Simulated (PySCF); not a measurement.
**Geometry relaxation, with input and output: CH$_{5}$ClO$_{2}$Si**

System: CH$_{5}$ClO$_{2}$Si.
Method: PBE0-D3(BJ)/def2-SVP geometry optimisation, gas phase (PySCF 2.14.0).

It belongs to a series of runs on one base structure; here: H on Si replaced by CH2Cl.

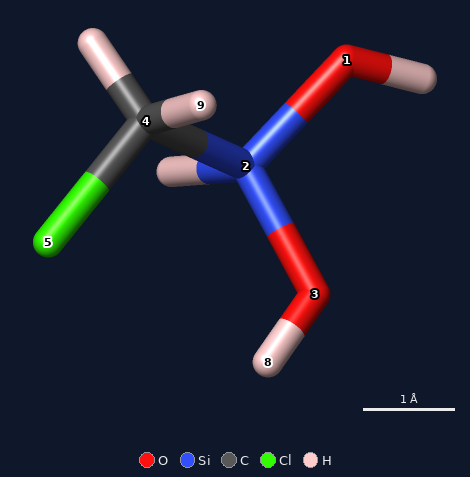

Fig. 1: The starting structure (stick view, seen at a tilt; atoms are numbered from 1 in the order of the input). Bond lengths as drawn: C–Cl 1.77 Å, C–H 1.06 to 1.12 Å, C–Si 1.93 Å, H–O 0.97 Å, H–Si 1.46 Å and O–Si 1.63 to 1.64 Å.

Input:
```
{"job": {"xc": "PBE0", "basis": "def2-SVP", "d3": "d3bj", "grid": 1, "shake": 0.01, "kind": "geom"}, "charge": 0, "multiplicity": 1}
O     -0.797120    -1.715520    -0.239810
Si    -0.248600    -0.216960    -0.559720
O     -1.506490     0.825560    -0.468990
C      1.071630     0.115220     0.812090
Cl     1.539820     1.818520     0.750650
H     -1.673280    -1.948050    -0.584940
H      0.397290    -0.137580    -1.870230
H     -1.310890     1.771140    -0.402350
H      0.637650    -0.055110     1.831670
H      1.940420    -0.478160     0.710580
```

The first line tells a small driver script what to run in PySCF; the rest is the geometry in Å.

Command:
```bash
OMP_NUM_THREADS=1 python <driver script> task.json out
```

What the program printed:
```
step   0  E = -940.48530736  max force = 0.045883
step   1  E = -940.48941108  max force = 0.007323
step   2  E = -940.48975206  max force = 0.001508
step   3  E = -940.48979481  max force = 0.000485
step   4  E = -940.48980875  max force = 0.000703
step   5  E = -940.48981353  max force = 0.000363
optimisation converged
```

Trajectory as extended XYZ (Å, eV, eV/Å), 6 frames, from step=0 to step=5:
```
10
Properties=species:S:1:pos:R:3:forces:R:3 step=0 energy=-25591.90875
O    -0.7971   -1.7155   -0.2398   -0.8450  -0.8907  -0.0524
Si   -0.2486   -0.2170   -0.5597    1.2540   0.3607   0.8799
O    -1.5065    0.8256   -0.4690   -0.4138   0.7528   0.1359
C     1.0716    0.1152    0.8121   -2.3594   0.3119   0.3784
Cl    1.5398    1.8185    0.7507    0.2049   0.6793  -0.1616
H    -1.6733   -1.9481   -0.5849    0.4087   0.0369   0.1571
H     0.3973   -0.1376   -1.8702    0.2503   0.0663  -0.4817
H    -1.3109    1.7711   -0.4023   -0.0343  -0.3107  -0.0189
H     0.6377   -0.0551    1.8317    0.2168  -0.0746  -0.6578
H     1.9404   -0.4782    0.7106    1.3179  -0.9320  -0.1788
10
Properties=species:S:1:pos:R:3:forces:R:3 step=1 energy=-25592.02041
O    -0.7521   -1.7315   -0.3344    0.3049   0.1798   0.2358
Si   -0.1638   -0.2025   -0.5605   -0.2009   0.1029   0.1704
O    -1.4411    0.8536   -0.6095   -0.0241  -0.0408  -0.0500
C     0.8726    0.1435    0.9696    0.3766  -0.1887  -0.2763
Cl    1.3425    1.8813    0.9224   -0.0381  -0.0687   0.0250
H    -1.3228   -2.1045   -1.0003   -0.2645  -0.1654  -0.3187
H     0.6553   -0.0874   -1.8022    0.0228  -0.0403   0.0487
H    -1.2425    1.7802   -0.4412    0.0564  -0.0066   0.0116
H     0.3161   -0.0466    1.8968   -0.0054   0.0190   0.0357
H     1.8001   -0.4642    0.9716   -0.2277   0.2086   0.1179
10
Properties=species:S:1:pos:R:3:forces:R:3 step=2 energy=-25592.02969
O    -0.7584   -1.7363   -0.3437   -0.0101  -0.0174  -0.0266
Si   -0.1729   -0.2047   -0.5522   -0.0701   0.0181   0.0233
O    -1.4448    0.8558   -0.6061   -0.0200  -0.0283  -0.0042
C     0.8800    0.1416    0.9646    0.0775  -0.0652  -0.0606
Cl    1.3359    1.8803    0.9165   -0.0138   0.0151  -0.0052
H    -1.3306   -2.1052   -1.0229    0.0221   0.0310   0.0128
H     0.6525   -0.0950   -1.7882    0.0243  -0.0094  -0.0027
H    -1.2314    1.7787   -0.4356    0.0342   0.0121   0.0138
H     0.3269   -0.0414    1.8963   -0.0057   0.0035   0.0173
H     1.8072   -0.4517    0.9835   -0.0384   0.0405   0.0322
10
Properties=species:S:1:pos:R:3:forces:R:3 step=3 energy=-25592.03085
O    -0.7633   -1.7396   -0.3500   -0.0200  -0.0194  -0.0122
Si   -0.1761   -0.2082   -0.5506    0.0075   0.0019  -0.0214
O    -1.4433    0.8569   -0.6005   -0.0208  -0.0042  -0.0002
C     0.8814    0.1397    0.9622   -0.0235  -0.0215   0.0195
Cl    1.3240    1.8820    0.9080   -0.0008   0.0249  -0.0079
H    -1.3345   -2.1002   -1.0343    0.0143   0.0170   0.0111
H     0.6544   -0.0994   -1.7843    0.0025  -0.0033  -0.0023
H    -1.2177    1.7763   -0.4237    0.0176   0.0049   0.0116
H     0.3287   -0.0399    1.8958    0.0007   0.0027  -0.0007
H     1.8107   -0.4455    0.9898    0.0228  -0.0029   0.0025
10
Properties=species:S:1:pos:R:3:forces:R:3 step=4 energy=-25592.03123
O    -0.7676   -1.7423   -0.3564   -0.0108  -0.0103  -0.0010
Si   -0.1766   -0.2116   -0.5512    0.0325  -0.0037  -0.0197
O    -1.4403    0.8578   -0.5958   -0.0152   0.0097  -0.0051
C     0.8810    0.1383    0.9620   -0.0362  -0.0092   0.0285
Cl    1.3128    1.8843    0.9013    0.0032   0.0150  -0.0034
H    -1.3387   -2.0955   -1.0442    0.0041   0.0038   0.0037
H     0.6561   -0.1027   -1.7837   -0.0062  -0.0016  -0.0001
H    -1.2045    1.7734   -0.4105    0.0044  -0.0001   0.0097
H     0.3281   -0.0393    1.8960    0.0014   0.0019  -0.0047
H     1.8140   -0.4403    0.9947    0.0229  -0.0055  -0.0079
10
Properties=species:S:1:pos:R:3:forces:R:3 step=5 energy=-25592.03136
O    -0.7697   -1.7437   -0.3612   -0.0003  -0.0010   0.0030
Si   -0.1757   -0.2135   -0.5526    0.0187  -0.0026  -0.0047
O    -1.4374    0.8589   -0.5940   -0.0044   0.0097  -0.0106
C     0.8796    0.1372    0.9627   -0.0149  -0.0037   0.0129
Cl    1.3051    1.8857    0.8990    0.0021   0.0042   0.0017
H    -1.3410   -2.0927   -1.0509   -0.0013  -0.0026  -0.0012
H     0.6579   -0.1042   -1.7845   -0.0051  -0.0013   0.0000
H    -1.1962    1.7714   -0.3998   -0.0023  -0.0021   0.0083
H     0.3260   -0.0401    1.8962    0.0006  -0.0004  -0.0028
H     1.8157   -0.4370    0.9973    0.0069  -0.0002  -0.0065
```

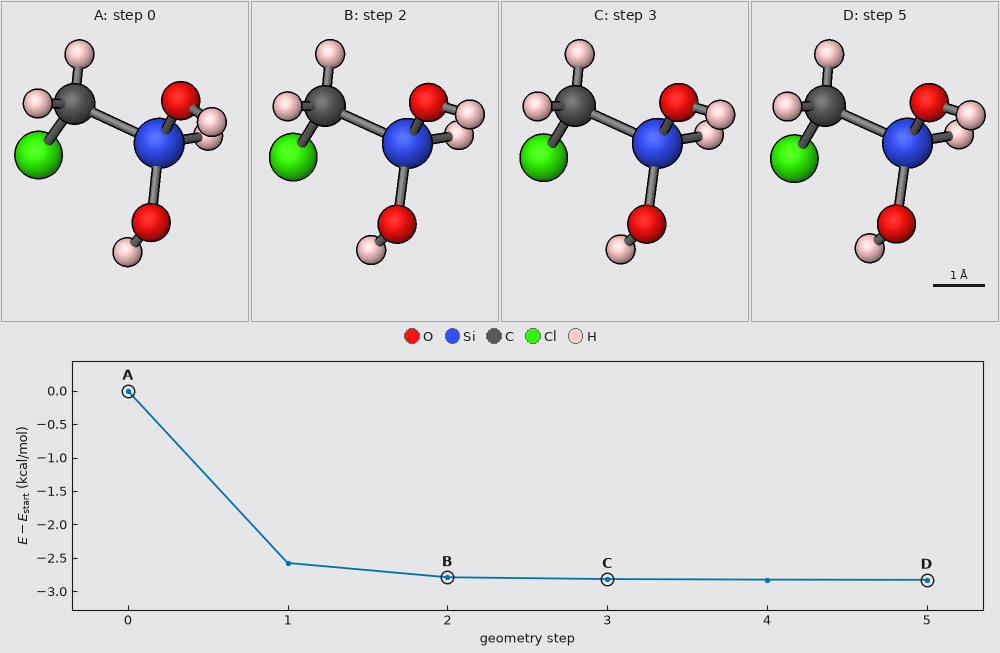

Fig. 2: Frames of the relaxation (ball-and-stick view, seen at a tilt) above the curves, on which the letters mark them (steps are counted from 0).

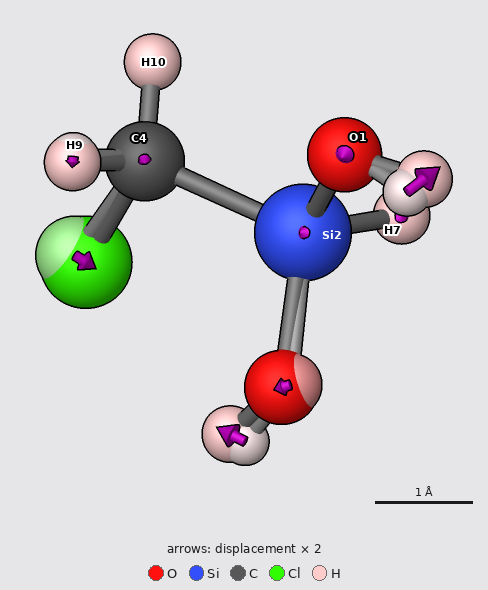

Fig. 3: Start (faint) and end (solid) with the displacements as pink arrows, magnified 2 times (ball-and-stick view, seen at a tilt). The two geometries are laid on each other by the best rigid fit. After 5 geometry steps the energy has fallen by 2.83 kcal/mol. Largest force component: 2.4 eV/Å at the start, 0.019 eV/Å at the end. The largest move after the best rigid fit is that of H6, 0.24 Å. By element the largest moves are H 0.24 Å, Cl 0.14 Å, O 0.10 Å, C 0.05 Å, Si 0.05 Å. Distances before and after: Si2–C4 1.933 → 1.880 Å, C4–H10 1.057 → 1.099 Å, C4–Cl5 1.768 → 1.801 Å, Si2–H7 1.463 → 1.491 Å. Among the angles that change: Si2–O3–H8 118.1° → 114.7°, O3–Si2–C4 112.1° → 109.1°, Si2–C4–Cl5 108.8° → 106.6°. (Atoms are counted from 1 in the order of the input.)

Key numbers:

```json
{"quantity": "outcome", "value": "converged"}
{"quantity": "total energy", "value": "−940.489814 hartree"}
{"quantity": "dipole moment", "value": "0.85 D"}
{"quantity": "point group", "value": "C1"}
{"quantity": "hardware", "value": "1 CPU thread, shared host"}
{"quantity": "wall time", "value": "24 s"}
{"quantity": "peak memory", "value": "0.44 GiB"}
```

Hardware: one thread of Arm Neoverse V1. The machine was shared with other jobs.
